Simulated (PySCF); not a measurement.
# C₅H₄F−: NMR shifts and electronic excitations in gas and solvents

Aim: compute the NMR shifts and electronic excitations of C₅H₄F− (`Fc1ccc[cH-]1`), and see what a dielectric continuum does where one was used.

Programs: PySCF 2.14.0, with density-fitted response routines of our own. Each step states its level of theory. These are calculated values for one molecule, in the gas phase or a continuum, unless marked as measured. Atoms are numbered from 0 throughout.

### Step 1. Starting geometry

10 atoms, charge -1, multiplicity 1; geometry from: GFN2-xTB.

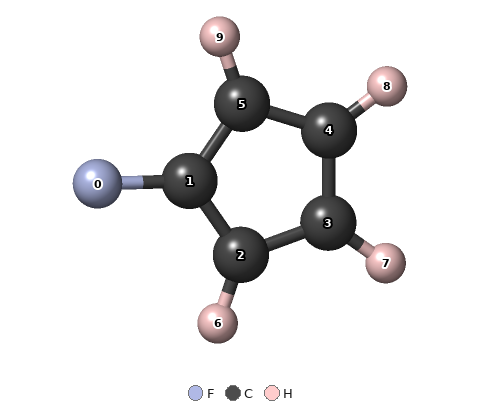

As it starts; fluorine light blue, carbon dark grey, hydrogen pink, atoms numbered.

### Step 2. Optimising the geometry at PBE0-D3(BJ)/def2-SVP

Job settings and geometry (Å):

```
{"job": {"xc": "PBE0", "basis": "def2-SVP", "d3": "d3bj", "grid": 1, "kind": "geom"}, "charge": -1, "multiplicity": 1}
F      2.420096    -0.697107     0.204822
C      1.080875    -0.311432     0.090305
C      0.017209    -1.186594    -0.068843
C     -1.131709    -0.393919    -0.140799
C     -0.756414     0.940516    -0.025950
C      0.632344     1.000157     0.119588
H      0.071941    -2.264336    -0.125461
H     -2.142815    -0.764084    -0.264310
H     -1.422960     1.795063    -0.045308
H      1.240316     1.886389     0.233429
```

Log:

```text
step   0  E = -292.22394320  max force = 0.031799
step   1  E = -292.22634304  max force = 0.004800
step   2  E = -292.22637583  max force = 0.001826
step   3  E = -292.22637267  max force = 0.001598
step   4  E = -292.22638260  max force = 0.000681
step   5  E = -292.22638514  max force = 0.000222
optimisation converged
```

It took 40 s on 1 thread, shared host.

Along the way:

| step | energy from step 0 (eV) | largest force component (eV/Å) |
| --- | --- | --- |
| 0 | 0.0000 | 1.6352 |
| 1 | -0.0653 | 0.2468 |
| 2 | -0.0662 | 0.0939 |
| 3 | -0.0661 | 0.0822 |
| 4 | -0.0664 | 0.0350 |
| 5 | -0.0664 | 0.0114 |

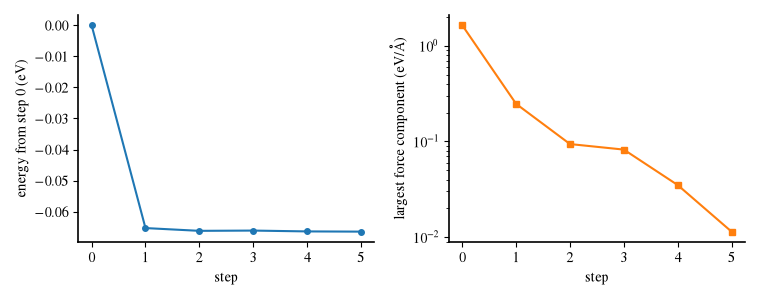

Energy and largest force along the relaxation.

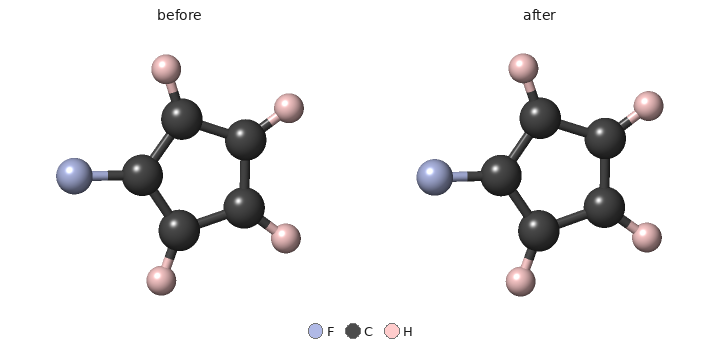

The geometry before (left) and after (right).

Distances of close pairs at the start and the end, largest changes first:

| bond | before (Å) | after (Å) | change (Å) |
| --- | --- | --- | --- |
| F0–C1 | 1.398 | 1.367 | -0.031 |
| C4–C5 | 1.398 | 1.420 | +0.023 |
| C2–C3 | 1.398 | 1.420 | +0.022 |
| C3–C4 | 1.391 | 1.407 | +0.016 |
| C1–C5 | 1.386 | 1.401 | +0.015 |
| C1–C2 | 1.387 | 1.401 | +0.014 |
| C2–H6 | 1.081 | 1.092 | +0.012 |
| C5–H9 | 1.081 | 1.092 | +0.012 |

The final coordinates are the input of the step that follows.

| at the end point | value |
| --- | --- |
| point group (found at 0.08 Å tolerance) | C2v |
| rotational constants (GHz, main isotopes) | 8.856, 3.420, 2.467 |

### Step 3. Shielding tensors: PBE0/pcSseg-1 in benzene

Job settings and geometry (Å):

```
{"job": {"kind": "nmr", "xc": "PBE0", "basis": "pcSseg-1", "solvent": "benzene", "pop": true}, "charge": -1, "multiplicity": 1}
F      2.250648    -0.754066     0.483146
C      0.944767    -0.360740     0.385150
C     -0.139152    -1.235337     0.233683
C     -1.299799    -0.419544     0.172162
C     -0.904447     0.925925     0.286579
C      0.508610     0.970307     0.421209
H     -0.081941    -2.324657     0.175897
H     -2.326111    -0.781265     0.054793
H     -1.569649     1.795044     0.274395
H      1.143072     1.852697     0.531628
```

Level: GIAO PBE0/pcSseg-1 NMR shielding, non-relativistic, IEF-PCM benzene.

Log:

```text
coarse grid: 9000 points
cycle   1  E = -292.3195246825  dE =  8.910e-01  |g| = 6.207e-01  |ddm| = 2.977e+00
cycle   2  E = -292.2946578789  dE =  2.487e-02  |g| = 7.273e-01  |ddm| = 1.224e+00
cycle   3  E = -292.4142067379  dE = -1.195e-01  |g| = 7.251e-02  |ddm| = 6.403e-01
cycle   4  E = -292.4151956084  dE = -9.889e-04  |g| = 3.868e-02  |ddm| = 1.130e-01
cycle   5  E = -292.4155717877  dE = -3.762e-04  |g| = 3.739e-03  |ddm| = 3.869e-02
cycle   6  E = -292.4155737481  dE = -1.960e-06  |g| = 2.271e-03  |ddm| = 4.782e-03
final grid: 89136 points
cycle   7  E = -292.4577470833  dE = -1.974e-05  |g| = 8.653e-03  |ddm| = 3.137e-02
cycle   8  E = -292.4577333135  dE =  1.377e-05  |g| = 1.237e-02  |ddm| = 1.803e-02
cycle   9  E = -292.4577640113  dE = -3.070e-05  |g| = 9.350e-04  |ddm| = 1.022e-02
cycle  10  E = -292.4577641731  dE = -1.618e-07  |g| = 1.541e-04  |ddm| = 8.809e-04
cycle  11  E = -292.4577641767  dE = -3.576e-09  |g| = 5.090e-05  |ddm| = 1.400e-04
cycle  12  E = -292.4577641772  dE = -4.909e-10  |g| = 2.479e-05  |ddm| = 7.007e-05
converged SCF energy = -292.4577641772

GIAO shielding tensors (ppm)
atom      isotropic    diamagn.    paramagn.     s11        s22        s33       span
  0 F      358.661     475.479    -116.818    295.667    365.507    414.809    119.143
  1 C       26.626     249.406    -222.780    -19.961     40.348     59.490     79.451
  2 C       99.326     254.454    -155.128     44.615     95.700    157.664    113.050
  3 C       88.599     252.647    -164.048     11.627     91.804    162.365    150.738
  4 C       88.515     252.506    -163.991     11.598     91.698    162.248    150.650
  5 C       99.373     254.260    -154.888     44.714     95.663    157.740    113.026
  6 H       26.194      31.726      -5.532     23.904     26.100     28.577      4.674
  7 H       26.183      31.700      -5.517     23.623     25.748     29.179      5.556
  8 H       26.185      31.713      -5.528     23.617     25.751     29.187      5.570
  9 H       26.193      31.746      -5.553     23.904     26.092     28.583      4.679
```

It took 19 s on 1 thread, shared host.

Shifts follow as δ = σ(reference) − σ, with reference shieldings (ppm) from runs at the same level and on the same kind of geometry: ¹H TMS 31.25, ¹³C TMS 184.9, ¹⁹F CFCl3 178.7. The references are single molecules in the same continuum, so shifts against H2O, NH3, PH3, H3PO4 or CFCl3 are not on the usual liquid scales and can be off by tens of ppm. Atoms listed in one row are averaged.

| atoms | environment | σ (ppm) | δ (ppm) |
| --- | --- | --- | --- |
| C1 | aromatic carbon bearing fluorine | 26.6 | 158.3 |
| C3, C4 | aromatic CH | 88.6 | 96.3 |
| C2, C5 | aromatic CH | 99.3 | 85.5 |
| H7, H8 | hydrogen on an aromatic CH | 26.18 | 5.07 |
| H6, H9 | hydrogen on an aromatic CH | 26.19 | 5.06 |
| F0 | aryl fluorine | 358.7 | -179.9 |

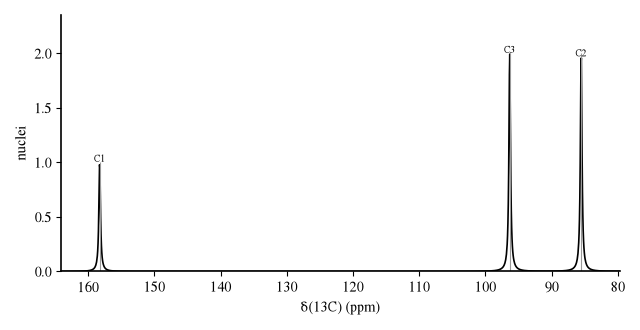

¹³C lines at the computed shifts, without couplings. Lines are broadened to a width of 0.29 ppm (Lorentzian).

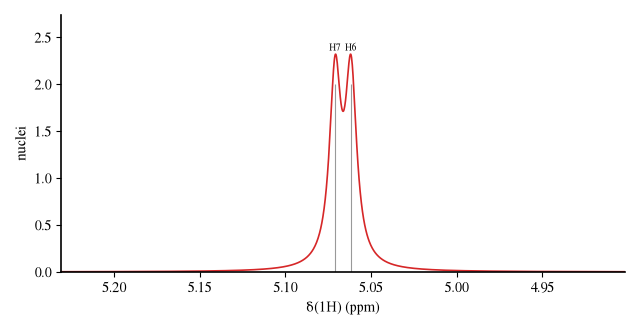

¹H lines at the computed shifts, without couplings. Lines are broadened to a width of 0.01 ppm (Lorentzian).

The run also stored atomic charges by several schemes (e):

| atoms | Mulliken | IAO | Hirshfeld | ESP fit |
| --- | --- | --- | --- | --- |
| F0 | -0.35 | -0.33 | -0.17 | -0.25 |
| C1 | 0.19 | 0.16 | -0.04 | 0.22 |
| C2, C5 | -0.27 | -0.34 | -0.20 | -0.44 |
| C3, C4 | -0.21 | -0.29 | -0.19 | -0.36 |

Mulliken charges:

| atom | value (e) |
| --- | --- |
| F0 | -0.35 |
| C1 | 0.19 |
| C2 | -0.27 |
| C3 | -0.21 |
| C4 | -0.21 |
| C5 | -0.27 |
| H6 | 0.04 |
| H7 | 0.03 |
| H8 | 0.03 |
| H9 | 0.04 |

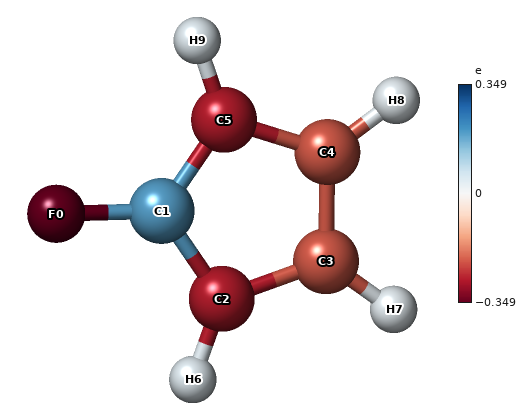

Mulliken charges, as colours on the atoms.

Mayer bond orders: F0–C1 0.88, C1–C2 1.43, C2–C3 1.33, C3–C4 1.45, C4–C5 1.33, C5–C1 1.43.

Ring of atoms C1, C2, C3, C4, C5: NICS(0) -16.7, NICS(1) -11.9, NICS(1)zz -30.7 ppm (means of both faces).

### Step 4. NMR shieldings: PBE0/pcSseg-1 in dimethylsulfoxide

The job, as its differences from that of step 3:

```diff
@@ -1,2 +1,2 @@
-{"job": {"kind": "nmr", "xc": "PBE0", "basis": "pcSseg-1", "solvent": "benzene", "pop": true}, "charge": -1, "multiplicity": 1}
+{"job": {"kind": "nmr", "xc": "PBE0", "basis": "pcSseg-1", "solvent": "dimethylsulfoxide", "pop": false}, "charge": -1, "multiplicity": 1}
 F      2.250648    -0.754066     0.483146
```

Method: GIAO PBE0/pcSseg-1 NMR shielding, non-relativistic, IEF-PCM dimethylsulfoxide.

Log:

```text
coarse grid: 9000 points
cycle   1  E = -292.3648411703  dE =  8.458e-01  |g| = 6.101e-01  |ddm| = 2.977e+00
cycle   2  E = -292.3455652333  dE =  1.928e-02  |g| = 7.026e-01  |ddm| = 1.136e+00
cycle   3  E = -292.4554072566  dE = -1.098e-01  |g| = 6.610e-02  |ddm| = 5.835e-01
cycle   4  E = -292.4562269234  dE = -8.197e-04  |g| = 3.497e-02  |ddm| = 9.342e-02
cycle   5  E = -292.4565341635  dE = -3.072e-04  |g| = 3.729e-03  |ddm| = 3.304e-02
cycle   6  E = -292.4565362812  dE = -2.118e-06  |g| = 2.121e-03  |ddm| = 4.479e-03
final grid: 89136 points
cycle   7  E = -292.4986627301  dE = -2.062e-05  |g| = 8.367e-03  |ddm| = 3.192e-02
cycle   8  E = -292.4986510416  dE =  1.169e-05  |g| = 1.177e-02  |ddm| = 1.684e-02
cycle   9  E = -292.4986785560  dE = -2.751e-05  |g| = 9.245e-04  |ddm| = 9.523e-03
cycle  10  E = -292.4986787120  dE = -1.560e-07  |g| = 1.462e-04  |ddm| = 8.625e-04
cycle  11  E = -292.4986787152  dE = -3.236e-09  |g| = 4.373e-05  |ddm| = 1.226e-04
cycle  12  E = -292.4986787156  dE = -3.396e-10  |g| = 2.227e-05  |ddm| = 5.643e-05
converged SCF energy = -292.4986787156

GIAO shielding tensors (ppm)
atom      isotropic    diamagn.    paramagn.     s11        s22        s33       span
  0 F      358.087     475.325    -117.238    294.022    364.457    415.782    121.760
  1 C       26.935     249.422    -222.487    -19.887     41.787     58.906     78.792
  2 C       98.726     254.729    -156.004     44.598     92.750    158.828    114.230
  3 C       87.834     253.004    -165.170     11.106     88.463    163.934    152.829
  4 C       87.775     252.862    -165.087     11.096     88.400    163.829    152.733
  5 C       98.785     254.520    -155.735     44.715     92.727    158.914    114.200
  6 H       25.942      31.482      -5.540     23.509     25.823     28.494      4.985
  7 H       25.918      31.506      -5.588     23.250     25.463     29.041      5.790
  8 H       25.921      31.515      -5.594     23.246     25.466     29.049      5.803
  9 H       25.940      31.493      -5.553     23.507     25.814     28.499      4.992
```

Wall time 14 s (1 thread, shared host).

Key values: δ C1 158.5, C3 97.7, C2 86.7, F0 -177.5, H7 5.32, H6 5.30 ppm (means over like atoms).

[end of part 1 of 2]
